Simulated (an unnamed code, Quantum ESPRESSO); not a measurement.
# Gate doping of 1T-CdF2, 1 layer, part 2 of 8

Aim: where the induced charge goes and how the bands change when 1T-CdF2, 1 layer is doped by a gate.

Quantum ESPRESSO 7.5; plane-wave DFT, PBE, GBRV ultrasoft pseudopotentials; geometry by the unnamed code with PAW datasets.

So far: Starting point; Geometry from the unnamed code.

### 3. SCF with pw.x: neutral sheet, no gate

The neutral sheet is the reference for densities and bands.

Level of this step: plane-wave DFT, PBE, GBRV ultrasoft pseudopotentials (Quantum ESPRESSO 7.5).

g0.in

```
&control
  prefix = 'g0'
  outdir = './out'
  pseudo_dir = './pseudo'
  calculation = 'scf'
  tprnfor = .true.
  tefield = .true.
  dipfield = .true.
/
&system
  ibrav = 0
  nat = 3
  ntyp = 2
  ecutwfc = 40
  ecutrho = 200
  occupations = 'smearing'
  smearing = 'fd'
  degauss = 0.004
  edir = 3
  emaxpos = 0.226352
  eopreg = 0.01
  eamp = 0.0
  nbnd = 19
/
&electrons
  conv_thr = 1e-07
  mixing_beta = 0.4
  electron_maxstep = 120
  mixing_mode = 'local-TF'
/
ATOMIC_SPECIES
  F   18.9984  f_pbe_v1.4.uspp.F.UPF
  Cd  112.4140  cd_pbe_v1.uspp.F.UPF
CELL_PARAMETERS angstrom
  3.54880963174863 0.00000000000000 0.00000000000000
  -1.77440481587431 3.07335929428921 0.00000000000000
  0.00000000000000 0.00000000000000 24.33380789530000
ATOMIC_POSITIONS crystal
  F   0.666666666667 0.333333333333 0.459002543664
  Cd  -0.000000000000 -0.000000000000 0.499999418800
  F   0.333333333333 0.666666666667 0.540998037536
K_POINTS automatic
  12 12 1 0 0 0
```

Launch:

```sh
$ OMP_NUM_THREADS=1 mpirun -n 4 pw.x -nk 4 -in g0.in > g0.out
```

What it wrote:

```text
Program PWSCF v.7.5 starts
[citation notice left out]

     Parallel version (MPI & OpenMP), running on       4 processor cores
     Number of MPI processes:                 4
     Threads/MPI process:                     1

     MPI processes distributed on     1 nodes
[...]
Current dimensions of program PWSCF are:
     Max number of different atomic species (ntypx) = 10
     Max number of k-points (npk) =  40000
     Max angular momentum in pseudopotentials (lmaxx) =  4
     Presently no symmetry can be used with electric field

     K-points division:     npool     =       4
     Subspace diagonalization in iterative solution of the eigenvalue problem:
     a serial algorithm will be used

     G-vector sticks info
     --------------------
     sticks:   dense  smooth     PW     G-vecs:    dense   smooth      PW
     Sum         613     499    163                85215    61415   11597

     Using Slab Decomposition

     bravais-lattice index     =            0
     lattice parameter (alat)  =       6.7063  a.u.
     unit-cell volume          =    1791.0294 (a.u.)^3
     number of atoms/cell      =            3
     number of atomic types    =            2
     number of electrons       =        26.00
     number of Kohn-Sham states=           19
     kinetic-energy cutoff     =      40.0000  Ry
     charge density cutoff     =     200.0000  Ry
     scf convergence threshold =      1.0E-07
     mixing beta               =       0.4000
     number of iterations used =            8  local-TF  mixing
     Exchange-correlation= SLA  PW   PBE  PBE
                           (   1   4   3   4   0   0   0)

     celldm(1)=   6.706278  celldm(2)=   0.000000  celldm(3)=   0.000000
     celldm(4)=   0.000000  celldm(5)=   0.000000  celldm(6)=   0.000000

     crystal axes: (cart. coord. in units of alat)
               a(1) = (   1.000000   0.000000   0.000000 )
               a(2) = (  -0.500000   0.866025   0.000000 )
               a(3) = (   0.000000   0.000000   6.856893 )

     reciprocal axes: (cart. coord. in units 2 pi/alat)
               b(1) = (  1.000000  0.577350 -0.000000 )
               b(2) = (  0.000000  1.154701  0.000000 )
               b(3) = (  0.000000 -0.000000  0.145839 )

     PseudoPot. # 1 for F  read from file:
     ./pseudo/f_pbe_v1.4.uspp.F.UPF
     Pseudo is Ultrasoft, Zval =  7.0
     Generated by new atomic code, or converted to UPF format
     Using radial grid of  799 points,  4 beta functions with:
                l(1) =   0
                l(2) =   0
                l(3) =   1
                l(4) =   1
     Q(r) pseudized with  8 coefficients,  rinner =    0.950   0.950   0.950

     PseudoPot. # 2 for Cd read from file:
     ./pseudo/cd_pbe_v1.uspp.F.UPF
     Pseudo is Ultrasoft + core correction, Zval = 12.0
     Generated by new atomic code, or converted to UPF format
     Using radial grid of  889 points,  6 beta functions with:
                l(1) =   0
                l(2) =   0
                l(3) =   1
                l(4) =   1
                l(5) =   2
                l(6) =   2
     Q(r) pseudized with  6 coefficients,  rinner =    1.000   1.000   1.000
                                                       1.000   1.000

     atomic species   valence    mass     pseudopotential
     F                 7.00    18.99840     F ( 1.00)
     Cd               12.00   112.41400     Cd( 1.00)

     No symmetry found

   Cartesian axes

     site n.     atom                  positions (alat units)
         1        F      tau(   1) = (   0.5000000   0.2886751   3.1473313  )
         2        Cd     tau(   2) = (   0.0000000   0.0000000   3.4284425  )
         3        F      tau(   3) = (  -0.0000000   0.5773503   3.7095657  )

     number of k points=    74  Fermi-Dirac smearing, width (Ry)=  0.0040
                       cart. coord. in units 2pi/alat
        k(    1) = (   0.0000000   0.0000000   0.0000000), wk =   0.0138889
        k(    2) = (   0.0000000   0.0962250   0.0000000), wk =   0.0277778
        k(    3) = (   0.0000000   0.1924501   0.0000000), wk =   0.0277778
        k(    4) = (   0.0000000   0.2886751   0.0000000), wk =   0.0277778
        k(    5) = (   0.0000000   0.3849002   0.0000000), wk =   0.0277778
        k(    6) = (   0.0000000   0.4811252   0.0000000), wk =   0.0277778
        k(    7) = (   0.0000000  -0.5773503   0.0000000), wk =   0.0138889
        k(    8) = (   0.0833333   0.0481125   0.0000000), wk =   0.0277778
        k(    9) = (   0.0833333   0.1443376   0.0000000), wk =   0.0277778
        k(   10) = (   0.0833333   0.2405626   0.0000000), wk =   0.0277778
[...]
k(   74) = (  -0.5000000  -0.8660254   0.0000000), wk =   0.0138889

     Dense  grid:    85215 G-vectors     FFT dimensions: (  32,  32, 216)

     Smooth grid:    61415 G-vectors     FFT dimensions: (  27,  27, 192)

     Check: negative core charge=   -0.000001

     Initial potential from superposition of free atoms

     starting charge      25.5000, renormalised to      26.0000

     negative rho (up, down):  2.263E-02 0.000E+00

     Adding external electric field

     Computed dipole along edir(3) :
        Dipole               -0.0000 Ry au,         -0.0000 Debye
        Dipole field         -0.0000 Ry au,

        Potential amp.        0.0000 Ry
        Total length         45.5244 bohr

     Starting wfcs are   17 randomized atomic wfcs +    2 random wfcs

     Self-consistent Calculation

     iteration #  1     ecut=    40.00 Ry     beta= 0.40
     Davidson diagonalization with overlap
     ethr =  1.00E-02,  avg # of iterations =  9.9

     Threshold (ethr) on eigenvalues was too large:
     Diagonalizing with lowered threshold

     Davidson diagonalization with overlap
     ethr =  4.81E-04,  avg # of iterations =  2.6

     negative rho (up, down):  2.207E-02 0.000E+00

     Adding external electric field

     Computed dipole along edir(3) :
        Dipole                0.0015 Ry au,          0.0038 Debye
        Dipole field          0.0000 Ry au,

        Potential amp.       -0.0010 Ry
        Total length         45.5244 bohr

     total energy              =    -212.11303548 Ry
     estimated scf accuracy    <       0.12723722 Ry

[...]
total energy              =    -212.10424116 Ry
     estimated scf accuracy    <       0.00029456 Ry

     iteration #  6     ecut=    40.00 Ry     beta= 0.40
[...]
negative rho (up, down):  2.761E-02 0.000E+00

[...]
Dipole                0.0676 Ry au,          0.1718 Debye
[...]
total energy              =    -212.10424563 Ry
     estimated scf accuracy    <       0.00013978 Ry

     iteration #  7     ecut=    40.00 Ry     beta= 0.40
[...]
negative rho (up, down):  2.577E-02 0.000E+00

[...]
Dipole                0.0702 Ry au,          0.1785 Debye
[...]
total energy              =    -212.10419311 Ry
     estimated scf accuracy    <       0.00012247 Ry

     iteration #  8     ecut=    40.00 Ry     beta= 0.40
[...]
negative rho (up, down):  2.494E-02 0.000E+00

[...]
Dipole                0.0545 Ry au,          0.1384 Debye
[...]
total energy              =    -212.10415371 Ry
     estimated scf accuracy    <       0.00008261 Ry

     iteration #  9     ecut=    40.00 Ry     beta= 0.40
[...]
negative rho (up, down):  2.336E-02 0.000E+00

[...]
Dipole                0.0164 Ry au,          0.0416 Debye
[...]
total energy              =    -212.10410682 Ry
     estimated scf accuracy    <       0.00004354 Ry

     iteration # 10     ecut=    40.00 Ry     beta= 0.40
[...]
negative rho (up, down):  2.309E-02 0.000E+00

[...]
Dipole                0.0102 Ry au,          0.0259 Debye
[...]
total energy              =    -212.10410600 Ry
     estimated scf accuracy    <       0.00001652 Ry

     iteration # 11     ecut=    40.00 Ry     beta= 0.40
[...]
negative rho (up, down):  2.335E-02 0.000E+00

[...]
Dipole                0.0044 Ry au,          0.0112 Debye
[...]
total energy              =    -212.10410328 Ry
     estimated scf accuracy    <       0.00000709 Ry

     iteration # 12     ecut=    40.00 Ry     beta= 0.40
[...]
negative rho (up, down):  2.270E-02 0.000E+00

[...]
Dipole                0.0008 Ry au,          0.0021 Debye
[...]
total energy              =    -212.10410207 Ry
     estimated scf accuracy    <       0.00000297 Ry

     iteration # 13     ecut=    40.00 Ry     beta= 0.40
[...]
negative rho (up, down):  2.262E-02 0.000E+00

[...]
Dipole                0.0009 Ry au,          0.0023 Debye
[...]
total energy              =    -212.10410206 Ry
     estimated scf accuracy    <       0.00000081 Ry

     iteration # 14     ecut=    40.00 Ry     beta= 0.40
[...]
negative rho (up, down):  2.250E-02 0.000E+00

[...]
Dipole                0.0004 Ry au,          0.0011 Debye
[...]
total energy              =    -212.10410211 Ry
     estimated scf accuracy    <       0.00000030 Ry

     iteration # 15     ecut=    40.00 Ry     beta= 0.40
[...]
negative rho (up, down):  2.247E-02 0.000E+00

[...]
Dipole                0.0001 Ry au,          0.0001 Debye
[...]
total energy              =    -212.10410215 Ry
     estimated scf accuracy    <       0.00000012 Ry

     iteration # 16     ecut=    40.00 Ry     beta= 0.40
[...]
negative rho (up, down):  2.248E-02 0.000E+00

[...]
Dipole                0.0001 Ry au,          0.0004 Debye
[...]
End of self-consistent calculation

          k = 0.0000 0.0000 0.0000 (  7665 PWs)   bands (ev):

   -26.9902 -26.5390 -12.2253 -12.2253 -11.8111 -11.2467 -11.2467  -8.3531
    -7.9795  -7.9795  -7.6296  -6.7932  -6.7932  -2.9771   0.4303   1.4712
     1.8129   1.9271   2.8023

          k = 0.0000 0.0962 0.0000 (  7671 PWs)   bands (ev):

   -26.9762 -26.5449 -12.1935 -12.1852 -11.7837 -11.2695 -11.2566  -8.5086
    -8.0012  -7.9465  -7.6001  -6.8885  -6.8099  -2.7821   0.5656   1.5801
     1.9276   2.0319   2.9208

          k = 0.0000 0.1925 0.0000 (  7668 PWs)   bands (ev):

   -26.9369 -26.5616 -12.1083 -12.0719 -11.7098 -11.3281 -11.2752  -8.7979
    -8.0801  -7.9858  -7.5275  -7.1227  -6.8419  -2.2495   0.9448   1.9059
     2.2688   2.3445   3.2712

          k = 0.0000 0.2887 0.0000 (  7642 PWs)   bands (ev):

   -26.8805 -26.5866 -12.0020 -11.9232 -11.6095 -11.3803 -11.2719  -9.0597
    -8.2339  -8.1993  -7.5279  -7.2789  -6.8563  -1.4967   1.5102   2.4448
     2.8260   2.8586   3.8361

          k = 0.0000 0.3849 0.0000 (  7650 PWs)   bands (ev):

   -26.8178 -26.6174 -11.9215 -11.8605 -11.4586 -11.3540 -11.2148  -9.2287
    -8.5734  -8.4402  -7.6751  -7.2120  -6.8445  -0.6498   2.1878   3.1627
     3.4921   3.5992   4.1335

          k = 0.0000 0.4811 0.0000 (  7660 PWs)   bands (ev):

   -26.7600 -26.6515 -11.9011 -11.8869 -11.3232 -11.2181 -11.1240  -9.3029
    -8.9488  -8.6268  -7.7879  -7.1354  -6.8239   0.1428   2.6562   3.3594
     4.2195   4.5325   4.6246

[...]
the Fermi energy is    -4.9446 ev

!    total energy              =    -212.10410209 Ry
     estimated scf accuracy    <       0.00000006 Ry
     smearing contrib. (-TS)   =      -0.00000000 Ry
     internal energy E=F+TS    =    -212.10410209 Ry

     The total energy is F=E-TS. E is the sum of the following terms:
     one-electron contribution =   -1358.76066990 Ry
     hartree contribution      =     690.55086515 Ry
     xc contribution           =     -58.16806396 Ry
     ewald contribution        =     514.27376662 Ry
     electric field correction =       0.00000000 Ry

     convergence has been achieved in  16 iterations

     negative rho (up, down):  2.248E-02 0.000E+00

     Forces acting on atoms (cartesian axes, Ry/au):

     atom    1 type  1   force =     0.00000006    0.00000028   -0.00113194
     atom    2 type  2   force =     0.00000017   -0.00000026    0.00007255
     atom    3 type  1   force =    -0.00000023   -0.00000002    0.00105940

     Total force =     0.001552     Total SCF correction =     0.000504
     SCF correction compared to forces is large: reduce conv_thr to get better values

[...]
=------------------------------------------------------------------------------=
   JOB DONE.
=------------------------------------------------------------------------------=
```

Read from the output:

```
free energy                          : -2885.8233 eV
Fermi energy                         : -4.945 eV
dipole along the normal              : 8.33e-5 e·Å
valence top, on the run's zero       : -6.793 eV
conduction bottom, on the run's zero : -2.977 eV
gap by band count                    : 3.816 eV
```

The run needed 16 iterations to bring the estimated error under 1e-07 Ry.

### 4. Density by pp.x

plot_num = 0 writes the valence density.

g0.rho.in

```
&inputpp
  prefix = 'g0'
  outdir = './out'
  filplot = 'g0.rho.dat'
  plot_num = 0
/
```

Launch:

```sh
$ OMP_NUM_THREADS=1 mpirun -n 4 pp.x -in g0.rho.in > g0.rho.out
```

What it wrote:

```text
[banner, memory and clock lines left out]
Program POST-PROC v.7.5 starts

          URL

     ./out/g0.save/

     IMPORTANT: XC functional enforced from input :
     Exchange-correlation= PBE
                           (   1   4   3   4   0   0   0)
     Any further DFT definition will be discarded
     Please, verify this is what you really want

     Check: negative core charge=   -0.000001

     negative rho (up, down):  2.248E-02 0.000E+00

     Adding external electric field

     Computed dipole along edir(3) :
        Dipole                0.0001 Ry au,          0.0004 Debye
        Dipole field          0.0000 Ry au,

        Potential amp.       -0.0001 Ry
        Total length         45.5244 bohr

     Calling punch_plot, plot_num =   0
     Writing data to file  g0.rho.dat
     Message from routine chdens:
     namelist plot not found or invalid, exiting
```

Numbers from this step:

* electrons by integration: 26.00 e

The valence density, planar mean oscillates, so the rows of the table below give means over windows of 2.5 Å about each position, cut where the curve ends. Its maxima inside the range that stand out by 2 % of the span (Å: e/Å³): 11.2: 0.882, 11.9: 0.919, 12.4: 0.919, 13.2: 0.882. Its minima: 11.6: 0.701, 12.2: 0.894, 12.7: 0.701.

Mean over planes. Valence density, planar mean against z; means over each step:

```csv
z (Å),"valence density, planar mean (e/Å³)"
7.5,1.9e-5
10.0,0.175
12.5,0.761
15.0,0.0179
17.5,1.9e-6
```

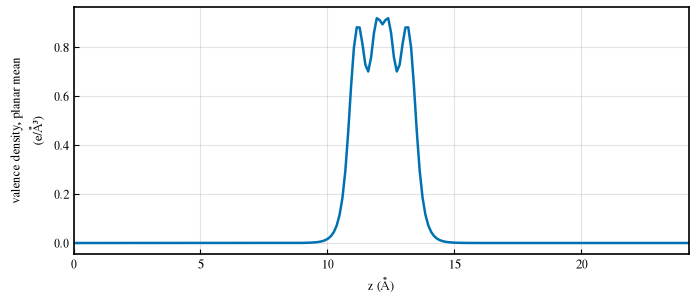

Valence density, planar mean, plotted against z.

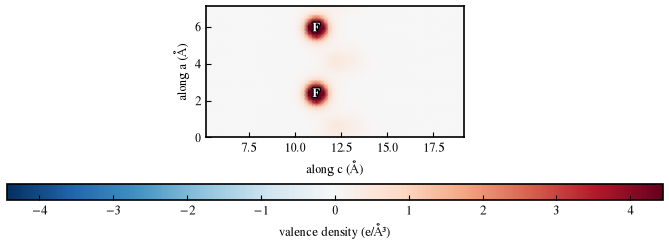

Valence density in the ca plane at fractional y = 0.333, with atoms of F within 0.2 Å of it. It is the smooth field of the valence electrons, not physical close to the nuclei. The far vacuum is left out of the map.

### 5. Electrostatic potential

The neutral sheet's potential is written as the reference.

g0.pot.in

```
&inputpp
  prefix = 'g0'
  outdir = './out'
  filplot = 'g0.pot.dat'
  plot_num = 11
/
```

Launch:

```sh
$ OMP_NUM_THREADS=1 mpirun -n 4 pp.x -in g0.pot.in > g0.pot.out
```

(Continued in part 3 of 8.)

[Logs are printed without paths, hosts, clocks, repeated set-up lines and the standing remarks that a program may print on its own settings, such as how far it seeks lower states.]

[Hosts, paths, dates, database ids (printed as entryN), source tags and the programs' standing remarks are cut or masked in the printed files.]

[Maps of the electrostatic potential energy from the unnamed code leave out the sawtooth potential of an applied field or a dipole correction, so their vacuum need not be flat; planar profiles and work functions include it.]
